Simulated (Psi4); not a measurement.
**BI3 (boron triiodide) at SVWN5/def2-SVP (core potential)**

What is the vertical ionisation energy of BI3 (boron triiodide) at SVWN5/def2-SVP (core potential)? 

The calculation is run with Psi4 1.11.

1 further run of the same task is left out (set aside as unsound or not needed).

## (1) The system as given

BI3: 4 atoms, total charge 0, spin state singlet. SMILES: `IB(I)I`. The coordinates come from a PBE0-D4/def2-TZVP relaxation.

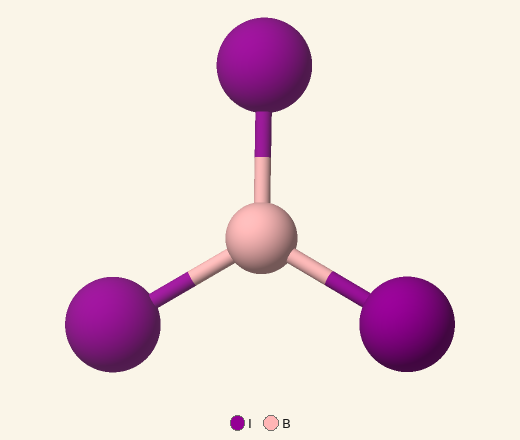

The structure, seen from a chosen angle (iodine purple, boron pink).

## (2) Energy and forces at SVWN5/def2-SVP (core potential)

Contents of calc.dat:

```
memory 1600 MB

molecule m {
  0 1
  I
  B 1 2.110419
  I 2 2.110334 1 119.99795
  I 2 2.110401 3 119.99842 1 179.99477
  units angstrom
  symmetry c1
  no_reorient
  no_com
}

set globals {
  basis def2-SVP
  puream true
  e_convergence 1e-09
  d_convergence 1e-08
  scf_type pk
  dft_radial_points 99
  dft_spherical_points 590
}

e, wfn = gradient("scf", dft_functional={"name": "SVWN5", "x_functionals": {"LDA_X": {}}, "c_functionals": {"LDA_C_VWN": {}}}, return_wfn=True)
oeprop(wfn, "WIBERG_LOWDIN_INDICES", "MAYER_INDICES", "LOWDIN_CHARGES")
```

The run is started by

```
$ psi4 -n 1 calc.dat calc.out
```

calc.out:

```text
[...]
    !!!  WARNING: ECP capability is in beta. Please check occupations closely.  !!!
[...]
  Running in c1 symmetry.
[...]
  Nuclear repulsion =  365.474882942670149
[...]
  Multiplicity = 1
[...]
  Nalpha       = 40
  Nbeta        = 40
[...]
    Number of basis functions: 92
[...]
   @RKS iter   1:  -916.18328611965842   -7.44531e+00   7.78099e-03 ADIIS/DIIS
[...]
   @RKS iter  10:  -916.51344113199355   -4.14389e-10   4.54627e-09 DIIS
[...]
    Orbital Energies [Eh]
    ---------------------
    Doubly Occupied:
       1A     -6.603094     2A     -6.603090     3A     -6.603089
       4A     -6.546088     5A     -4.674688     6A     -4.674685
       7A     -4.674683     8A     -4.666002     9A     -4.665999
      10A     -4.665997    11A     -4.662723    12A     -4.662720
      13A     -4.662718    14A     -1.823752    15A     -1.823667
      16A     -1.823664    17A     -1.821066    18A     -1.820996
      19A     -1.820993    20A     -1.818546    21A     -1.818543
      22A     -1.818401    23A     -1.811103    24A     -1.811099
      25A     -1.811091    26A     -1.810928    27A     -1.810913
      28A     -1.810910    29A     -0.698280    30A     -0.661540
      31A     -0.661537    32A     -0.436893    33A     -0.351882
      34A     -0.351880    35A     -0.309991    36A     -0.259286
[...]
  @RKS Final Energy:  -916.51344113199355
   => Energetics <=
    Nuclear Repulsion Energy =            365.4748829426701491
    One-Electron Energy =               -2315.9152657006929985
    Two-Electron Energy =                1103.1359014891345396
    DFT Exchange-Correlation Energy =     -69.2089598631051501
    Empirical Dispersion Energy =           0.0000000000000000
    VV10 Nonlocal Energy =                  0.0000000000000000
    Total Energy =                       -916.5134411319935452
[...]
 Multipole Moments:
 ------------------------------------------------------------------------------------
     Multipole            Electronic (a.u.)      Nuclear  (a.u.)        Total (a.u.)
 ------------------------------------------------------------------------------------
 L = 1.  Multiply by 2.5417464519 to convert [e a0] to [Debye]
 Dipole X            :         -0.0003048            0.0002892           -0.0000156
 Dipole Y            :         -0.0001679            0.0000808           -0.0000871
 Dipole Z            :          0.0000830            0.0000019            0.0000850
 Magnitude           :                                                    0.0001227
[...]
  -Total Gradient:
     Atom            X                  Y                   Z
    ------   -----------------  -----------------  -----------------
       1       -0.000001352582     0.000004450946    -0.000312097209
       2        0.000004123837    -0.000009271627     0.000009448357
       3       -0.000001372479    -0.000258241617     0.000150881242
       4       -0.000001373184     0.000259872245     0.000157206170
[...]
```

Wall time 11 s (1 thread of AMD EPYC 9R45 (Zen 5), shared host); peak memory 0.45 GiB.

## (3) The doublet cation: the energy at USVWN5/def2-SVP (core potential)

Contents of bi3.py:

```python
import psi4

psi4.set_memory(1600000000)
psi4.set_num_threads(1)
psi4.core.set_output_file('psi4.out', False)

molecule = psi4.geometry("""
1 2
I     -1.308500    -0.295200     1.615600
B      0.013900    -0.015100    -0.005100
I      1.876800    -1.006300    -0.030300
I     -0.526500     1.256300    -1.600500
units angstrom
symmetry c1
""")

psi4.set_options({
    'basis': 'def2-SVP',
    'reference': 'uks',
    'puream': True,
    'e_convergence': 1e-09,
    'd_convergence': 1e-08,
    'scf_type': 'pk',
    'dft_radial_points': 99,
    'dft_spherical_points': 590,
    'maxiter': 200,
})

E, wfn = psi4.energy('scf', dft_functional={"name": "SVWN5", "x_functionals": {"LDA_X": {}}, "c_functionals": {"LDA_C_VWN": {}}}, return_wfn=True)
psi4.oeprop(wfn, 'WIBERG_LOWDIN_INDICES', 'QUADRUPOLE', 'MAYER_INDICES')
print(f'scf energy: {E:.10f} Eh')
```

The run is started by

```
$ python bi3.py
```

psi4.out, shortened:

```text
[...]
    !!!  WARNING: ECP capability is in beta. Please check occupations closely.  !!!
[...]
  Running in c1 symmetry.
[...]
  Nuclear repulsion =  365.474936253031046
[...]
  Multiplicity = 2
[...]
  Nalpha       = 40
  Nbeta        = 39
[...]
    Number of basis functions: 92
[...]
   @UKS iter   1:  -915.96836201129770   -7.28615e+00   6.41604e-03 DIIS/ADIIS
[...]
   @UKS iter  14:  -916.18627200515130   -4.32010e-12   5.07916e-09 DIIS
[...]
   @S^2 Observed:                7.506361919E-01
[...]
  @UKS Final Energy:  -916.18627200515130
   => Energetics <=
    Nuclear Repulsion Energy =            365.4749362530310464
    One-Electron Energy =               -2299.7721503547891189
    Two-Electron Energy =                1087.0139495657974749
    DFT Exchange-Correlation Energy =     -68.9030074691906833
    Empirical Dispersion Energy =           0.0000000000000000
    VV10 Nonlocal Energy =                  0.0000000000000000
    Total Energy =                       -916.1862720051512952
[...]
 Multipole Moments:
 ------------------------------------------------------------------------------------
     Multipole            Electronic (a.u.)      Nuclear  (a.u.)        Total (a.u.)
 ------------------------------------------------------------------------------------
 L = 1.  Multiply by 2.5417464519 to convert [e a0] to [Debye]
 Dipole X            :          0.0002662           -0.0001733            0.0000929
 Dipole Y            :          0.0001449           -0.0001733           -0.0000284
 Dipole Z            :          0.0001720           -0.0001733           -0.0000013
 Magnitude           :                                                    0.0000971
 L = 2.  Multiply by 1.3450342976 to convert [e a0^2] to [Debye ang]
 Quadrupole XX       :       -541.6892245          492.0186631          -49.6705614
 Quadrupole XY       :        188.7833918         -193.1202223           -4.3368305
[...]
```

The script printed:

```text
scf energy: -916.1862720052 Eh
```

Run time: 7.5 s. Hardware: 1 thread of AMD EPYC 9R45 (Zen 5), shared host; peak memory 0.46 GiB.

## (4) Outcome

Level: SVWN5/def2-SVP (core potential).

| quantity | value |
| --- | --- |
| singlet BI3: total energy | -916.51344 Eh |
| singlet BI3: dipole moment | 0.00 D |
| singlet BI3: HOMO energy | -6.30 eV |
| singlet BI3: LUMO energy | -3.34 eV |
| singlet BI3: HOMO–LUMO gap | 2.96 eV |
| singlet BI3: largest force on an atom | 0.016 eV/Å |
| doublet cation: total energy | -916.18627 Eh |
| doublet cation: HOMO energy (highest over α and β) | -11.88 eV |
| doublet cation: LUMO energy (lowest over α and β) | -11.51 eV |
| doublet cation: ⟨S²⟩ | 0.751 |
| vertical ionisation energy (to the doublet cation) | 8.903 eV |

In words: Removing an electron at fixed nuclei costs 8.90 eV (859 kJ/mol). −ε(HOMO) before ionisation, 6.30 eV, is 2.60 eV below this ionisation energy.
